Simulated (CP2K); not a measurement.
# C6H8 (5-methyl-1,3-cyclopentadiene): GFN1-xTB

Aim: the vertical electron affinity of C6H8 (5-methyl-1,3-cyclopentadiene) at GFN1-xTB, from 2 runs. 

The results are computed with CP2K 2026.2.

1 further run of the same task is left out (set aside as unsound or not needed).

### Step 1. Starting point

C6H8 has 14 atoms, charge 0, and is taken as a singlet. As SMILES, `CC1C=CC=C1`. Geometry: a rough force-field guess.

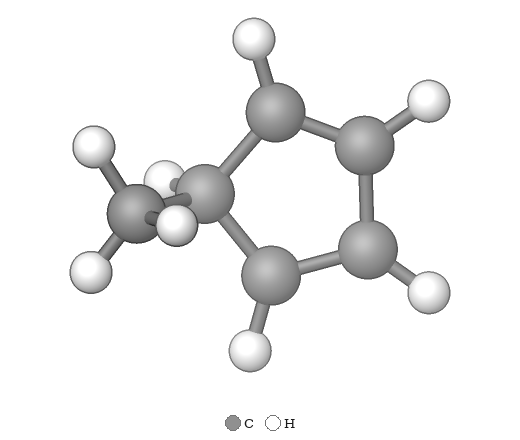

Viewed from a chosen angle; carbon grey, hydrogen white.

### Step 2. Energy and gradient at GFN1-xTB

Input file molecule.inp:

```
&GLOBAL
    PROJECT_NAME molecule
    RUN_TYPE ENERGY_FORCE
    PRINT_LEVEL MEDIUM
&END GLOBAL

&FORCE_EVAL
    METHOD Quickstep
    &DFT
        CHARGE 0
        MULTIPLICITY 1
        &QS
            METHOD XTB
            EPS_DEFAULT 1.0E-10
            &XTB
                GFN_TYPE TBLITE
                &TBLITE
                    METHOD GFN1
                &END TBLITE
                CHECK_ATOMIC_CHARGES F
            &END XTB
        &END QS
        &POISSON
            PERIODIC NONE
            POISSON_SOLVER ANALYTIC
        &END POISSON
        &SCF
            SCF_GUESS ATOMIC
            EPS_SCF 1.0E-07
            MAX_SCF 150
            ADDED_MOS 2
            &DIAGONALIZATION
                ALGORITHM STANDARD
            &END DIAGONALIZATION
            &MIXING
                METHOD DIRECT_P_MIXING
                ALPHA 0.4
            &END MIXING
        &END SCF
        &PRINT
            &MOMENTS
                PERIODIC F
                REFERENCE COM
                MAX_MOMENT 1
            &END MOMENTS
            &MO ON
                ENERGIES T
                OCCUPATION_NUMBERS T
                NDIGITS 6
                &EACH
                    QS_SCF 0
                &END EACH
                ADD_LAST NUMERIC
            &END MO
            &HIRSHFELD OFF
            &END HIRSHFELD
        &END PRINT
    &END DFT
    &SUBSYS
        &CELL
            ABC [angstrom] 12.8 12.5 10.9
            PERIODIC NONE
        &END CELL
        &COORD
            C     -1.404800    -0.987400     0.448100
            C     -0.231100    -0.582000    -0.391200
            C      1.001100    -0.557000     0.420500
            C      1.660300     0.673100     0.388300
            C      0.779700     1.518600    -0.445100
            C     -0.276400     0.856400    -0.894900
            H     -1.339100    -1.957900     0.836700
            H     -2.322300    -0.880300    -0.182400
            H     -1.586800    -0.247100     1.328900
            H     -0.114500    -1.272000    -1.207500
            H      1.420600    -1.407900     0.990500
            H      2.515200     0.977900     0.901600
            H      0.956200     2.588700    -0.642100
            H     -1.071000     1.247800    -1.522700
        &END COORD
        &TOPOLOGY
            &CENTER_COORDINATES
            &END CENTER_COORDINATES
        &END TOPOLOGY
    &END SUBSYS
    &PRINT
        &FORCES ON
        &END FORCES
    &END PRINT
&END FORCE_EVAL
```

Started as:

```bash
$ OMP_NUM_THREADS=1 cp2k.psmp -i molecule.inp > molecule.out 2>&1
```

What it wrote:

```text
CP2K| version string:                                       CP2K version 2026.2
[...]
 GLOBAL| Method name                                                        CP2K
[...]
 GLOBAL| Run type                                                   ENERGY_FORCE
[...]
                             - Atoms:                                         14
[...]
                             - Spherical basis functions:                     40
[...]
 Number of electrons:                                                         32
[...]
  *** SCF run converged in    11 steps ***
[...]
  Fermi energy:                                                -0.30832527583482
[...]
 TB_DIPOLE| Moment [Debye]         -0.43142623      -0.53097540      -0.04092432
 TB_DIPOLE| Derivative [a.u.]       0.00000000       0.00000000       0.00000000
[...]
 ENERGY| Total FORCE_EVAL ( QS ) energy [hartree]            -16.942921916043460
 FORCES| Atomic forces [hartree/bohr]
 FORCES|   Atom     x               y               z               |f|
 FORCES|      1 -4.55525321E-02  5.40187827E-02  1.10667759E-02   7.15229725E-02
 FORCES|      2  1.06195358E-02  2.19466825E-02  2.01124738E-03   2.44637800E-02
 FORCES|      3  6.09429262E-02  2.49720617E-02  2.21635328E-02   6.94900446E-02
 FORCES|      4 -7.29231513E-02 -4.26912802E-02 -2.53033972E-02   8.82076714E-02
 FORCES|      5  2.28815108E-02  2.41080624E-02  7.97009689E-03   3.41801792E-02
 FORCES|      6 -1.38636090E-02 -1.63203589E-02 -3.39239917E-03   2.16809165E-02
 FORCES|      7  3.82472897E-03 -2.66735475E-02  8.73442285E-03   2.83266100E-02
 FORCES|      8  9.67067557E-03 -6.67362900E-03  8.94237159E-03   1.47656798E-02
 FORCES|      9  1.05979798E-02 -2.31415824E-02 -2.61070677E-02   3.64613355E-02
 FORCES|     10 -3.72072940E-04 -8.71908265E-03 -1.20580588E-02   1.48848118E-02
 FORCES|     11 -1.07520977E-02  7.56534149E-03 -9.31191828E-03   1.61106741E-02
 FORCES|     12  2.08346308E-02  6.15939747E-03  1.04997834E-02   2.41301775E-02
 FORCES|     13  1.83916054E-03 -1.16660639E-02  2.33893879E-03   1.20395263E-02
[...]
```

Wall time 0.28 s (1 thread of Arm Neoverse V1, shared host).

### Step 3. The doublet anion

Input file calc.inp:

```
&GLOBAL
    PROJECT_NAME calc
    RUN_TYPE ENERGY_FORCE
    PRINT_LEVEL MEDIUM
&END

&FORCE_EVAL
    METHOD QS
    &DFT
        CHARGE -1
        MULTIPLICITY 2
        SPIN_POLARIZED T
        &QS
            METHOD XTB
            EPS_DEFAULT 1.0E-10
            &XTB
                GFN_TYPE TBLITE
                &TBLITE
                    METHOD GFN1
                &END
                CHECK_ATOMIC_CHARGES F
            &END
        &END
        &POISSON
            PERIODIC NONE
            POISSON_SOLVER ANALYTIC
        &END
        &SCF
            SCF_GUESS ATOMIC
            EPS_SCF 1.0E-07
            MAX_SCF 150
            ADDED_MOS 4
            &DIAGONALIZATION
                ALGORITHM STANDARD
            &END
            &MIXING
                METHOD DIRECT_P_MIXING
                ALPHA 0.4
            &END
        &END
        &PRINT
            &MOMENTS
                PERIODIC F
                REFERENCE COM
                MAX_MOMENT 1
            &END
            &MO ON
                ENERGIES T
                OCCUPATION_NUMBERS T
                NDIGITS 6
                &EACH
                    QS_SCF 0
                &END
                ADD_LAST NUMERIC
            &END
            &HIRSHFELD OFF
            &END
        &END
    &END
    &SUBSYS
        &CELL
            ABC 12.8 12.5 10.9
            PERIODIC NONE
        &END
        &COORD
            C     -1.404800    -0.987400     0.448100
            C     -0.231100    -0.582000    -0.391200
            C      1.001100    -0.557000     0.420500
            C      1.660300     0.673100     0.388300
            C      0.779700     1.518600    -0.445100
            C     -0.276400     0.856400    -0.894900
            H     -1.339100    -1.957900     0.836700
            H     -2.322300    -0.880300    -0.182400
            H     -1.586800    -0.247100     1.328900
            H     -0.114500    -1.272000    -1.207500
            H      1.420600    -1.407900     0.990500
            H      2.515200     0.977900     0.901600
            H      0.956200     2.588700    -0.642100
            H     -1.071000     1.247800    -1.522700
        &END
        &TOPOLOGY
            &CENTER_COORDINATES
            &END
        &END
    &END
    &PRINT
        &FORCES ON
        &END
    &END
&END
```

Started as:

```bash
$ OMP_NUM_THREADS=1 cp2k.psmp -i calc.inp -o calc.out
```

What it wrote:

```text
CP2K| version string:                                       CP2K version 2026.2
[...]
 GLOBAL| Method name                                                        CP2K
[...]
 GLOBAL| Run type                                                   ENERGY_FORCE
[...]
                             - Atoms:                                         14
[...]
                             - Spherical basis functions:                     40
[...]
 Number of electrons:                                                         17
[...]
  *** SCF run converged in    15 steps ***
[...]
  Fermi energy:                                                -0.04126987982752
[...]
 TB_DIPOLE| Moment [Debye]         -1.17274040      -0.91104990      -0.12019520
 TB_DIPOLE| Derivative [a.u.]       0.00000000       0.00000000       0.00000000
[...]
 ENERGY| Total FORCE_EVAL ( QS ) energy [hartree]            -17.104155038236946
 FORCES| Atomic forces [hartree/bohr]
 FORCES|   Atom     x               y               z               |f|
 FORCES|      1 -5.11240473E-02  5.03638046E-02  1.21119794E-02   7.27796749E-02
 FORCES|      2  1.36173076E-02  2.04162269E-02 -1.18861412E-03   2.45696193E-02
 FORCES|      3  3.89721197E-02 -2.12850106E-02  2.91860496E-02   5.31385291E-02
 FORCES|      4 -5.80229946E-02  2.47936130E-02 -4.29600999E-02   7.63345356E-02
 FORCES|      5  7.73508806E-02  3.25723429E-02  4.02848674E-02   9.30966529E-02
 FORCES|      6 -5.00793179E-02 -3.42210461E-02 -1.92131178E-02   6.36251677E-02
 FORCES|      7  2.89227790E-03 -2.79803149E-02  1.00499241E-02   2.98707929E-02
 FORCES|      8  6.13512011E-03 -6.99900887E-03  8.56485007E-03   1.26484181E-02
 FORCES|      9  1.07117270E-02 -2.25794169E-02 -2.53517485E-02   3.55989090E-02
 FORCES|     10 -5.79809153E-03 -1.75052693E-02 -1.78360418E-02   2.56549548E-02
 FORCES|     11 -9.36583502E-03  3.66068499E-03 -8.15276878E-03   1.29455444E-02
 FORCES|     12  2.30397347E-02  7.63371850E-03  1.29267591E-02   2.74991661E-02
 FORCES|     13  2.24092394E-03 -6.83621957E-03  1.69414958E-03   7.39092557E-03
[...]
```

Run time: 0.3 s. Hardware: 1 thread of Arm Neoverse V1, shared host.

### Step 4. Results

Level: GFN1-xTB.

```
                                               quantity         value
                             singlet C6H8: total energy  -16.94292 Eh
singlet C6H8: dipole moment (from atomic charges alone)        0.69 D
                              singlet C6H8: HOMO energy     -11.00 eV
                              singlet C6H8: LUMO energy      -7.51 eV
                            singlet C6H8: HOMO–LUMO gap       3.48 eV
                 singlet C6H8: largest force on an atom    4.536 eV/Å
                            doublet anion: total energy  -17.10416 Eh
      doublet anion: HOMO energy (highest over α and β)      -1.29 eV
       doublet anion: LUMO energy (lowest over α and β)      -0.96 eV
                doublet anion: largest force on an atom    4.787 eV/Å
      vertical electron affinity (to the doublet anion)      4.387 eV
```

At fixed nuclei the extra electron is bound by 4.39 eV (101 kcal/mol). The largest force (singlet C6H8) is 4.54 eV/Å: the shape isn't a stationary point for this species at this level. A minimal valence basis can't be trusted even for the sign of an electron affinity. xTB total energies overstate such differences by several eV unless an empirical shift is taken off; none is applied here. The dipole (singlet C6H8) comes from point charges on the atoms alone, without atomic dipoles, so it is partial.
